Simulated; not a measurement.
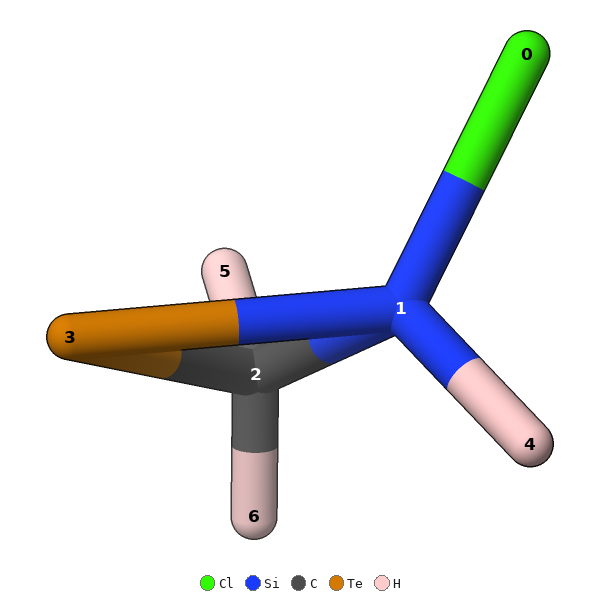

The picture shows the input geometry. Atoms are numbered from 0, in the order of the input.

Input:

```yaml
crystal:
  periodic: [false, false, false]
  atoms:
    - {symbol: Cl, position_ang: [0.614400, -1.842366, -1.646451]}
    - {symbol: Si, position_ang: [-0.134232, -0.863694, -0.019888]}
    - {symbol: C, position_ang: [-0.042993, 0.963826, -0.010000]}
    - {symbol: Te, position_ang: [1.323310, 0.191465, 1.590230]}
    - {symbol: H, position_ang: [-1.367047, -1.542533, 0.420144]}
    - {symbol: H, position_ang: [0.520154, 1.470968, -0.786344]}
    - {symbol: H, position_ang: [-0.852393, 1.554334, 0.406609]}
basis:
  gaussian: {orbitals: def2-SVP}
hamiltonian: {xc: {name: BLYP}, dispersion: d4}
md: {timestep: 0.5 fs, n_steps: 50, ensemble: nve, temperature: 1000, initial_velocities: maxwell_boltzmann, seed: 50}
```

It was started with:

```sh
dft run in.yaml --threads 2 --pin off --events-out ev --progress --plain --max-ram 4352MiB
```

Output (its end):

```
mean field -28770.48805047 eV, -1057.2959345176 hartree, gradient 9.6e-6 eV, S^2 0.000000; 1 other end points of the search recorded, 0 dependent functions left out
the calculation of the forces begins
reference -28770.48836930 eV, -1057.2959462344 hartree; 32, 32 occupied and 59, 59 virtual orbitals, 1043 factors
md step    50: t =    25.00 fs  T =   628.4 K  F+E_penalty+E_count = -28770.96443920 eV  E_kin = 0.406130 eV  conserved = -28770.55830871 eV  (29 SCF iters, 3 dispersion substeps)
Total energy: -28770.96475804 eV, -1057.3134531975 hartree
Atom 0 at     0.650458    -1.901690    -1.710102 Å, force    -0.486275     0.334935     0.613080 eV/Å
Atom 1 at    -0.232885    -0.916666    -0.029698 Å, force    -0.079133     1.714171    -0.023518 eV/Å
Atom 2 at    -0.045872     1.087993     0.071022 Å, force    -0.830782    -1.010892    -0.566614 eV/Å
Atom 3 at     1.338145     0.204791     1.602608 Å, force    -0.078519    -0.408350     0.133721 eV/Å
Atom 4 at    -1.668453    -1.406901     0.288900 Å, force     0.910896     0.002306    -0.150139 eV/Å
Atom 5 at     0.487825     1.569632    -0.778998 Å, force    -0.093243    -0.069625     0.331895 eV/Å
Atom 6 at    -0.881773     1.715836     0.510044 Å, force     0.657056    -0.562544    -0.338426 eV/Å
Dipole moment:    -0.204315     0.098284     0.039511 e Å
```

The calculation finished and met its thresholds.

Time and hardware: the run behind this (7 atoms in its input) took 74 s of wall time on 2 threads of Arm Neoverse V2. The host was shared, so the time is rough. The program was a development build.
